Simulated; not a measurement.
## GeH6CBr3N (CH3NH3GeBr3): a band-gap study from PBEsol to G0W0 at the band limit

Wanted: the gap of GeH6CBr3N (CH3NH3GeBr3) by functionals, hybrids and G0W0, carried to the basis limit, with what remains uncertain.

Method: density functionals, hybrids, G0W0, plane waves, PAW.

The structure was built from a prototype and need not be the compound's stable phase.

**1. The starting structure**

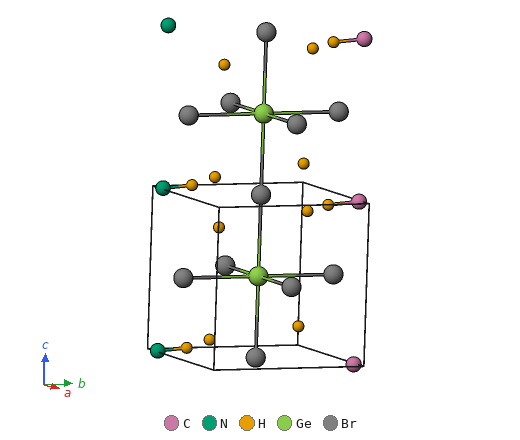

Start, viewed slightly off an axis; carbon pink, nitrogen teal, hydrogen orange, germanium green, bromine grey. 1×1×2 cells are drawn. Bonds to atoms that aren't drawn are left out. Some periodic images of atoms are drawn too.

Coordinates:

```
C N H Ge Br
1.0
     5.72245    0.00000    0.00000
     0.00000    5.72245    0.00000
     0.00000    0.00000    5.72245
C N H Ge Br
1 1 6 1 3
Direct
  0.87028 0.98962 0.99611
  0.12972 0.01038 0.00389
  0.82246 0.80632 0.97445
  0.19897 0.94760 0.85051
  0.80342 0.09120 0.84925
  0.17493 0.18301 0.02430
  0.79692 0.05630 0.15898
  0.19285 0.91473 0.14220
  0.50000 0.50000 0.50000
  0.50000 0.50000 0.00000
  0.50000 0.00000 0.50000
  0.00000 0.50000 0.50000
```

The start is a generated structure, not a measured one.

**2. Relaxing the structure**

Gaps follow bond lengths, so the structure is brought to rest first.

This step: DFT, PBEsol-D3(BJ), plane waves, PAW; PAW set soft_1.

input.yaml reads:

```yaml
crystal:
  lattice:
    - [5.72245, 0.0, 0.0]
    - [0.0, 5.72245, 0.0]
    - [0.0, 0.0, 5.72245]
  atoms:
    - { symbol: C, position: [0.8702836114, 0.9896226889, 0.9961085083] }
    - { symbol: "N", position: [0.1297163886, 0.0103773111, 0.0038914917] }
    - { symbol: H, position: [0.8224580865, 0.8063235575, 0.9744463026] }
    - { symbol: H, position: [0.1989715311, 0.9476008792, 0.8505099419] }
    - { symbol: H, position: [0.8034233666, 0.0912043313, 0.8492549038] }
    - { symbol: H, position: [0.1749250052, 0.1830123468, 0.0242968927] }
    - { symbol: H, position: [0.7969241466, 0.0562965592, 0.1589829616] }
    - { symbol: H, position: [0.1928509065, 0.9147265695, 0.1421955886] }
    - { symbol: Ge, position: [0.5, 0.5, 0.5] }
    - { symbol: Br, position: [0.5, 0.5, 0.0] }
    - { symbol: Br, position: [0.5, 0.0, 0.5] }
    - { symbol: Br, position: [0.0, 0.5, 0.5] }
kpoints:
  mp_grid: { grid: [4, 4, 4] }
hamiltonian:
  xc: pbesol
  dispersion: d3bj
  pseudopotentials: { kind: paw, paw: { folder: soft_1 }, xc_functional: pbe }
scf:
  occupations: { method: fermi_dirac, width: 0.02 }
relax:
  f_tol: 0.02
  max_steps: 100
  cell: {}
```

Started as:

```sh
dft run input.yaml --threads 2 --pin off --max-ram 92160MiB --backend cuda --events-out ev --progress --plain --runs-dir out --devices 1 --max-vram 13GiB
```

Numbers of over 12 decimals in the logs are rounded to 6 here.

The log of the run:

```text
GPUs: using 1 of 1 available (devices: 1).
Engine: dft, x86_64-unknown-linux-gnu
Pseudopotentials: kind: paw
Pseudopotential: C, paw, valence charge 4, recommended cutoff 420 eV (normal), soft_1/C.paw
Pseudopotential: N, paw, valence charge 5, recommended cutoff 420 eV (normal), soft_1/N.paw
Pseudopotential: H, paw, valence charge 1, recommended cutoff 420 eV (normal), soft_1/H.paw
Pseudopotential: Ge, paw, valence charge 14, recommended cutoff 420 eV (normal), soft_1/Ge.paw
Pseudopotential: Br, paw, valence charge 7, recommended cutoff 420 eV (normal), soft_1/Br.paw
Functional definition: PBEsol
  exchange = pbesol_x
  correlation = pbesol_c
device memory: the entry about to start is reckoned to put 1.8 GiB on a device that reports 63.3 GiB free (of which the cap on the GPU budget leaves the run 13.0 GiB)
GPU FFT provider: cuFFT
GPU libraries: cuBLAS 13.8.2, cuFFT 12.4.0, cuSOLVER 12.3.4
Crystal: 12 atoms, lattice volume = 187.390 Å³
Basis set: ecut = 420 eV, 3743 PW (Γ), exchange–correlation on 80×80×80 points (8 copies of the dense FFT grid, shifted against one another)
Bands: 37, of which v1, the nominal top of the filled ones, is band 25 counted from 1 (24 counted from 0)
Symmetry: 1 space group operations
Space group: P1 (ITA 1), of the structure as read, at distance tolerance 5.7e-5 Å
k-points: 36 of 64 (time reversal used)
Non-local potential: C, projectors of the file, l = 0: 2, l = 1: 2, l = 2: 1
Non-local potential: N, projectors of the file, l = 0: 2, l = 1: 2, l = 2: 1
Non-local potential: H, projectors of the file, l = 0: 2, l = 1: 1
Non-local potential: Ge, projectors of the file, l = 0: 2, l = 1: 2, l = 2: 3, l = 3: 1
Non-local potential: Br, projectors of the file, l = 0: 2, l = 1: 2, l = 2: 2
PAW form: soft (Blöchl's): semilocal exchange-correlation on the pseudo side does not see the compensation charge
PAW frozen core: C, regenerated for the run's functional, and the local potential with it (the file was generated under x = pbe(κ = 0.804, μ = 0.219515), c = pbe(β = 0.066725))
PAW frozen core: N, regenerated for the run's functional, and the local potential with it (the file was generated under x = pbe(κ = 0.804, μ = 0.219515), c = pbe(β = 0.066725))
PAW frozen core: Ge, regenerated for the run's functional, and the local potential with it (the file was generated under x = pbe(κ = 0.804, μ = 0.219515), c = pbe(β = 0.066725))
PAW frozen core: Br, regenerated for the run's functional, and the local potential with it (the file was generated under x = pbe(κ = 0.804, μ = 0.219515), c = pbe(β = 0.066725))
PAW one-centre angular grid: C, 110 points (default); XC on 64 Gauss nodes
PAW one-centre angular grid: N, 110 points (default); XC on 64 Gauss nodes
[...]
E_band       = -370.906146
  E_kinetic    = 785.112522
  E_local      = -3987.406210  (includes V_loc(G=0)·N_el)
  E_nonlocal   = 431.586654
  E_hartree    = 1659.221292
  E_xc         = -812.666471
  E_vxc        = -591.167900  (∫ρ·V_xc dr)
  E_paw        = -8995.325552  (= ΣΔE_a)
  E_vpaw       = -327.468572  (= ΣTr[D̂ρ^β])
  E_aug_tail   = -0.005165  (compensation charges beyond the density's cutoff)
  E_ewald      = -2269.143500
  E_disp       = -1.093982  (pairwise vdW)
  E_core_change = 1.243950  (= ΣΔE_core)
  E_smearing   = -0.000000  (= −TS)
  E_closure    = 0.000000  (closes the sum)
  Σ components = -13188.476462   (vs F -13188.476462, Δ=0.00e0)
--- Forces (eV/Å), atoms counted from 1 ---
  atom   1  C     -0.00063669     0.00766216    -0.00520294
  atom   2  N     -0.00523180    -0.00812823     0.01751016
  atom   3  H     -0.00060658     0.00194217     0.00018411
  atom   4  H      0.00763875    -0.00012658    -0.01105928
  atom   5  H      0.00446493    -0.00014003     0.00600970
  atom   6  H      0.00125812    -0.00346741    -0.00125258
  atom   7  H     -0.00247269    -0.00059448     0.00268036
  atom   8  H     -0.00711517     0.00089556    -0.00574944
  atom   9  Ge    -0.00042382     0.00155639     0.00157158
  atom  10  Br    -0.00062564     0.00039805    -0.00165856
  atom  11  Br     0.00792152    -0.00576371    -0.00263188
  atom  12  Br    -0.00416979     0.00576520    -0.00039755
  max |Σ_I F_I| component: 3.68e-6 eV/Å
--- Stress (GPa, compression-positive) ---
        0.017463       0.010742      -0.021471
        0.010742      -0.006423      -0.011994
       -0.021471      -0.011994       0.010785
  P = ⅓ Tr σ = 0.0073 GPa (0.073 kbar)
--- Band table (eV; the first three rows and the last of 36) ---
  k-point 0: bands = [... 21 lower, 1.2097, 1.2449, 1.3468, 1.5879, 6.9263, 7.5647, 8.0838, 8.3083, ... 8 higher]
  k-point 1: bands = [... 21 lower, 1.0378, 1.1322, 1.5311, 1.5601, 7.1484, 7.4657, 7.5456, 8.3805, ... 8 higher]
  k-point 2: bands = [... 21 lower, 1.0456, 1.3568, 1.5014, 2.0258, 5.5443, 7.4194, 8.4559, 8.5423, ... 8 higher]
  k-point 35: bands = [... 21 lower, 1.5013, 1.7605, 1.7802, 3.6015, 4.6350, 4.7779, 5.0362, 8.1379, ... 8 higher]
--- Relaxed structure (30 steps of the walk, 25 accepted, 2 SCFs on fresh bases) ---
  F+E_penalty+E_count = -13188.47646169 eV   max|allowed force component| = 1.751e-2 eV/Å   (the final SCF, on the basis selected at the relaxed cell)
  cell:  # Å, volume = 172.9935 Å³
    - [5.546797, 0.370269, 0.00492536]
    - [0.370269, 5.645036, -0.046830]
    - [0.00492536, -0.046830, 5.549550]
  atoms:
    - { symbol: C, position: [0.929027, 0.911577, 1.002304] }
    - { symbol: N, position: [0.082932, 0.105128, -0.00214965] }
    - { symbol: H, position: [1.047201, 0.740127, 1.000724] }
    - { symbol: H, position: [0.192229, 1.092589, 0.843918] }
    - { symbol: H, position: [0.811932, -0.076067, 0.842588] }
    - { symbol: H, position: [-0.023887, 0.270153, -0.00146119] }
    - { symbol: H, position: [0.817774, -0.069462, 0.166782] }
    - { symbol: H, position: [0.196083, 1.099291, 0.148172] }
    - { symbol: Ge, position: [0.512258, 0.510999, 0.479648] }
    - { symbol: Br, position: [0.519030, 0.474576, 0.018860] }
    - { symbol: Br, position: [0.438214, -0.028931, 0.496531] }
    - { symbol: Br, position: [-0.033241, 0.469184, 0.503771] }
[key lines of the parts left out:]
SCF converged after 5 iterations
Free energy (F): -13188.476462 eV
Fermi energy:    4.118268 eV
```

The job ended after 100 s (1 × NVIDIA H100 80GB HBM3 (shared by 6 runs) with 2 threads of AMD EPYC 7R13 (Zen 3), shared host; peak memory 0.99 GiB).

The steps of the relaxation (22 of 32):

```csv
step,energy less that of the first step (eV),largest force component (eV/Å),pressure (GPa),volume (Å³)
1,0.0000,1.2401,-1.77,187.39
2,-0.2505,1.1171,-0.07,172.89
4,-0.2870,0.1099,0.10,170.27
5,-0.3010,0.4070,-0.12,171.32
7,-0.3533,0.2806,0.19,173.18
8,-0.3974,0.1089,0.25,176.07
10,-0.4223,0.0981,-0.07,178.11
11,-0.4213,0.3441,-0.86,178.60
13,-0.4398,0.0734,-0.13,177.21
14,-0.4409,0.2826,-0.52,176.13
16,-0.4534,0.1624,0.00,175.30
17,-0.4554,0.0128,-0.01,175.34
19,-0.4586,0.0672,-0.07,174.81
20,-0.4600,0.0517,-0.06,174.59
22,-0.4619,0.0757,0.09,174.04
23,-0.4644,0.0730,-0.13,173.52
25,-0.4676,0.0644,-0.09,173.56
26,-0.4682,0.0987,-0.18,173.50
28,-0.4696,0.0143,0.00,173.24
29,-0.4696,0.0088,-0.01,173.39
31,-0.4660,0.0175,0.01,172.99
32*,-0.4657,0.0175,0.01,172.99
```

Relaxation steps marked * repeat the geometry before them on a plane-wave basis chosen anew for their cell, so energy and pressure can jump there. Other such steps can lie between the rows shown. Relaxation steps 6, 11, 16, 21, 27 were tried and not accepted.

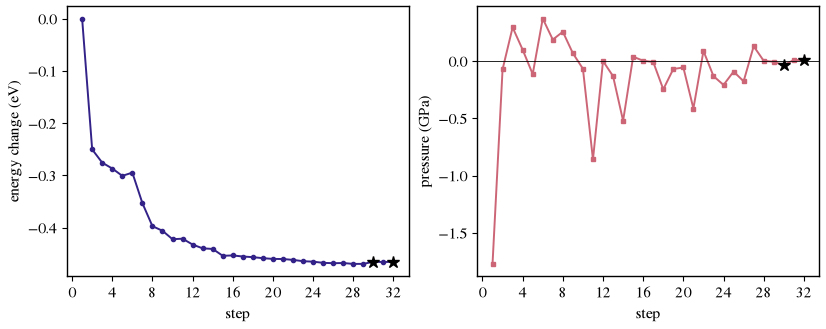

Energy and pressure along the relaxation. Stars mark steps on a basis chosen anew.

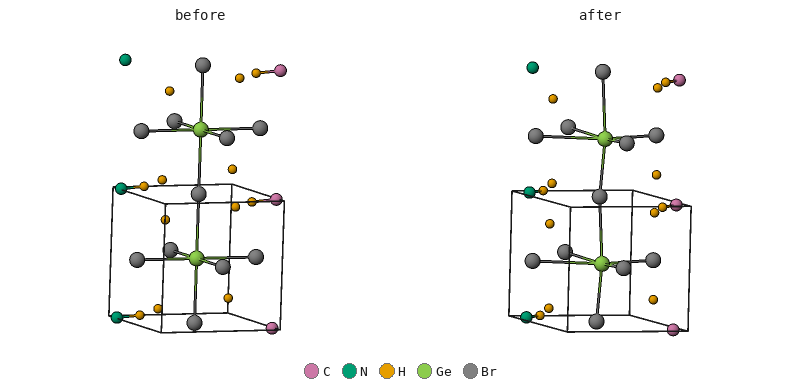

The structure before and after the relaxation, drawn at the same scale. Bonds to atoms that aren't drawn are left out.

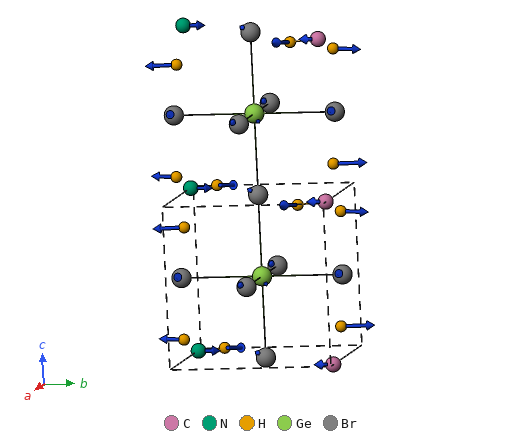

Displacements in the relaxation, scaled, measured against the changing cell; the longest in the cell stands for 1.27 Å. Bonds to atoms that aren't drawn are left out. 1×1×2 cells are drawn. Some periodic images of atoms are drawn too.

```csv
cell as run,before,after,change
a (Å),5.722,5.559,-2.9 %
b (Å),5.722,5.657,-1.1 %
c (Å),5.722,5.550,-3.0 %
α (°),90.00,90.95,+1.1 %
β (°),90.00,89.93,-0.1 %
γ (°),90.00,82.43,-8.4 %
volume (Å³/atom),15.62,14.42,-7.7 %
```

The atoms that moved most (Å, as changes of fractional coordinates times the final cell):

```
atom      dx      dy      dz  length
  H3   1.222  -0.292   0.150   1.265
  H6  -1.071   0.420  -0.148   1.159
  H8   0.086   1.043   0.025   1.047
  H5  -0.015  -0.941  -0.029   0.941
  H4   0.016   0.816  -0.043   0.818
  H7   0.069  -0.703   0.049   0.708
  N2  -0.224   0.518  -0.038   0.566
  C1   0.297  -0.419   0.038   0.515
```

**3. PBEsol bands**

Levels along a band path, at the cheap level, show where the edges lie and whether the meshes to come will hold them.

This step: DFT, PBEsol, plane waves, PAW; PAW set soft_1.

input.yaml reads:

```yaml
crystal:
  lattice:
    - [5.5467969221, 0.3702694348, 0.0049253558]
    - [0.3702694348, 5.6450359083, -0.046829508]
    - [0.0049253558, -0.046829508, 5.5495500431]
  atoms:
    - { symbol: C, position: [0.9290273899, 0.9115766737, 1.002304231] }
    - { symbol: "N", position: [0.082932378, 0.1051282868, -0.0021496463] }
    - { symbol: H, position: [1.0472006063, 0.7401270702, 1.0007242073] }
    - { symbol: H, position: [0.192228908, 1.0925891574, 0.8439182886] }
    - { symbol: H, position: [0.81193204, -0.0760669468, 0.842588036] }
    - { symbol: H, position: [-0.0238869375, 0.2701527467, -0.0014611858] }
    - { symbol: H, position: [0.8177735738, -0.0694615116, 0.1667816348] }
    - { symbol: H, position: [0.1960831932, 1.0992905295, 0.1481715727] }
    - { symbol: Ge, position: [0.5122581063, 0.510998608, 0.479648026] }
    - { symbol: Br, position: [0.5190301639, 0.4745762345, 0.018859772] }
    - { symbol: Br, position: [0.4382141512, -0.0289307855, 0.4965308816] }
    - { symbol: Br, position: [-0.0332405306, 0.4691841807, 0.5037707734] }
kpoints:
  mp_grid: { grid: [4, 4, 4] }
  band_path:
    path:
      - [[0.0, 0.0, 0.0], [0.5, 0.0, 0.0], [0.5, 0.5, 0.0], [0.0, 0.0, 0.0], [0.5, 0.5, 0.5], [0.5, 0.0, 0.0]]
      - [[0.5, 0.5, 0.0], [0.5, 0.5, 0.5]]
    npoints: 10
hamiltonian:
  xc: pbesol
  pseudopotentials: { kind: paw, paw: { folder: soft_1 }, xc_functional: pbe }
scf:
  occupations: { method: fermi_dirac, width: 0.02 }
  n_extra_bands: 8
output:
  eigenvalues: true
  forces: true
  stress: true
  write_density: true
  write_potential: true
  elf: true
  volumetric_format: npy
```

The log of the run:

```text
[...]
GPUs: using 1 of 1 available (devices: 1).
[...]
GPU FFT provider: cuFFT
GPU libraries: cuBLAS 13.8.2, cuFFT 12.4.0, cuSOLVER 12.3.4
Crystal: 12 atoms, lattice volume = 172.993 Å³
Basis set: ecut = 420 eV, 3385 PW (Γ), exchange–correlation on 80×80×80 points (8 copies of the dense FFT grid, shifted against one another)
Bands: 33, of which v1, the nominal top of the filled ones, is band 25 counted from 1 (24 counted from 0)
Symmetry: 1 space group operations
[...]
k-points: 36 of 64 (time reversal used)
[...]
GPU buffer pool allocated for 64000 grid points (all kernels)
[...]
SCF iter   1: F=—  HF=-13190.470731 eV  |F-HF|=—  |Δ(HF+E_count)|=         —  Δρ=7.24e-2  dr2=9.26e0  ethr=3.10e-3  ⟨swp⟩=6.7  Hψ=5516  notcnv=0
[...]
SCF iter  10: F=-13187.382480 eV  HF=-13187.382480 eV  |F-HF|=1.19e-8  |Δ(HF+E_count)|=   1.85e-7  Δρ=2.17e-6  dr2=1.14e-8  ethr=2.00e-10  ⟨swp⟩=19.8  Hψ=11174  notcnv=0
SCF 1 converged in 10 iterations: F = -13187.382480 eV  dr2 = 1.14e-8
[...]
NSCF: frozen V_eff on 62 k-points
SCF converged after 10 iterations
Free energy (F): -13187.382480 eV
[...]
Internal energy: -13187.382480 eV  (E = F + TS)
E sigma→0 (E₀):  -13187.382480 eV
Fermi energy:    4.118271 eV
[...]
--- Forces (eV/Å), atoms counted from 1 ---
  atom   1  C     -0.00181668     0.00598595    -0.00479619
  atom   2  N     -0.00356475    -0.00496311     0.01781908
  atom   3  H     -0.00011392     0.00173036     0.00029736
  atom   4  H      0.00837337     0.00022360    -0.01205286
  atom   5  H      0.00413753    -0.00039198     0.00547858
  atom   6  H      0.00081625    -0.00297194    -0.00103578
  atom   7  H     -0.00305266    -0.00068261     0.00326734
  atom   8  H     -0.00628823     0.00136740    -0.00469181
  atom   9  Ge    -0.00716569    -0.00440083     0.00685453
  atom  10  Br     0.00045979     0.00172525    -0.00453510
  atom  11  Br     0.00920930    -0.00419761    -0.00428929
  atom  12  Br    -0.00100863     0.00658176    -0.00231493
  max |Σ_I F_I| component: 1.43e-5 eV/Å
--- Stress (GPa, compression-positive) ---
        1.045258       0.006302      -0.019528
        0.006302       1.015874      -0.010980
       -0.019528      -0.010980       1.027915
  P = ⅓ Tr σ = 1.0297 GPa (10.297 kbar)
--- Band table (eV; the first three rows and the last of 36) ---
  k-point 0: bands = [... 21 lower, 1.2096, 1.2449, 1.3468, 1.5879, 6.9263, 7.5647, 8.0837, 8.3083, ... 4 higher]
  k-point 1: bands = [... 21 lower, 1.0378, 1.1322, 1.5311, 1.5601, 7.1484, 7.4657, 7.5456, 8.3805, ... 4 higher]
  k-point 2: bands = [... 21 lower, 1.0456, 1.3568, 1.5014, 2.0258, 5.5443, 7.4194, 8.4558, 8.5423, ... 4 higher]
  k-point 35: bands = [... 21 lower, 1.5013, 1.7605, 1.7802, 3.6015, 4.6350, 4.7779, 5.0362, 8.1379, ... 4 higher]
```

The job ended after 11 s (1 × NVIDIA H100 80GB HBM3 (shared by 6 runs) with 2 threads; peak memory 1 GiB).

Reading the cycles: dr2 is the Hartree energy of the density residual (eV), the measure of convergence; HF is the Harris–Foulkes estimate of the energy, which meets the free energy F at convergence.

This step gave:

* pressure: 1.030 GPa
* filled bands: 25
* gap: 1.033 eV
* valence top at: R
* conduction bottom at: R
* least direct gap: 1.033 eV

The gap is direct, at (0.500, 0.500, 0.500).

Electronic bands along the path, in eV, zero at the top of the highest nominally filled band:

```csv
point,band 22,band 23,band 24,band 25,band 26,band 27,band 28,band 29
Γ,-2.39,-2.36,-2.25,-2.01,3.32,3.96,4.48,4.71
X,-2.63,-2.41,-2.33,-1.42,2.12,4.21,4.43,4.79
M,-2.57,-2.50,-1.75,-0.81,1.55,1.87,4.60,4.65
Γ,-2.39,-2.36,-2.25,-2.01,3.32,3.96,4.48,4.71
R,-2.10,-1.84,-1.82,0.00,1.03,1.18,1.43,4.54
X,-2.63,-2.41,-2.33,-1.42,2.12,4.21,4.43,4.79
jump to M,-2.57,-2.50,-1.75,-0.81,1.55,1.87,4.60,4.65
R,-2.10,-1.84,-1.82,0.00,1.03,1.18,1.43,4.54
```

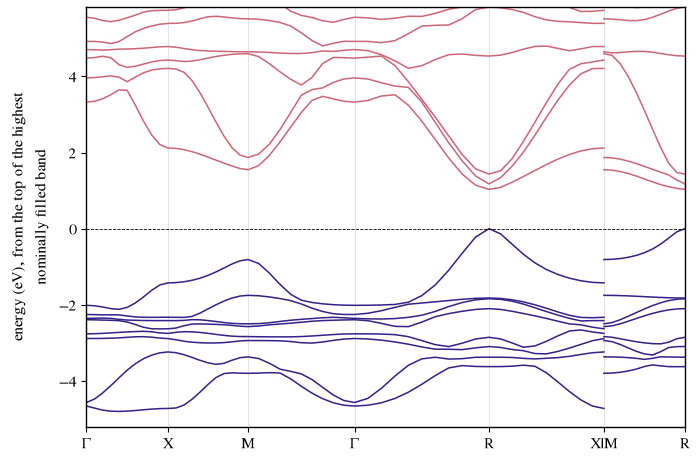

Electronic bands along the path; lines of filled and empty bands in two colours.

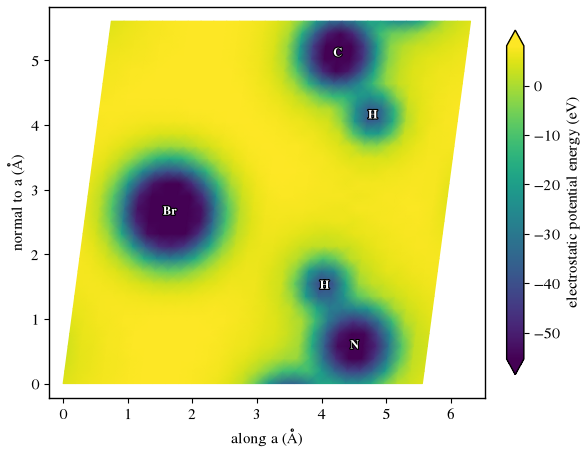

Electrostatic potential energy in the ab plane at fractional z = 0.001, with atoms of C and N and H and Br within 0.2 Å of it. With pseudopotentials it is smooth inside the atoms' cores, unlike the true potential. The map starts off the cell's origin, so that atoms lie inside it.

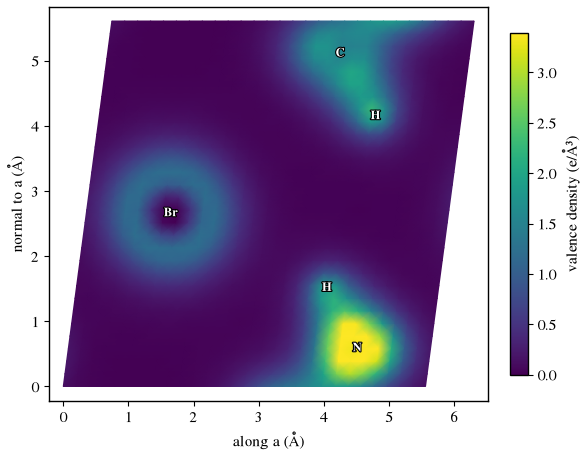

Valence density in the ab plane at fractional z = 0.001, with atoms of C and N and H and Br within 0.2 Å of it. It is the smooth field of the valence electrons, not physical close to the nuclei. The map starts off the cell's origin, so that atoms lie inside it.

(Continued in part 2 of 3.)

[Paths, hosts, dates, memory and timing lines, banners, echoed tables and standing remarks are left out of the program output.]

[Logs are printed without paths, hosts, clocks, repeated set-up lines and the standing remarks that a program may print on its own settings, such as how far it seeks lower states.]

[Runs of the session that timed out or met a known fault of the program may be left out.]

[Cells called generated may have been cut or substituted from an entry of the Crystallography Open Database or the Materials Project.]

[Hosts, paths, dates, database ids (printed as entryN), source tags and the programs' standing remarks are cut or masked in the printed files.]
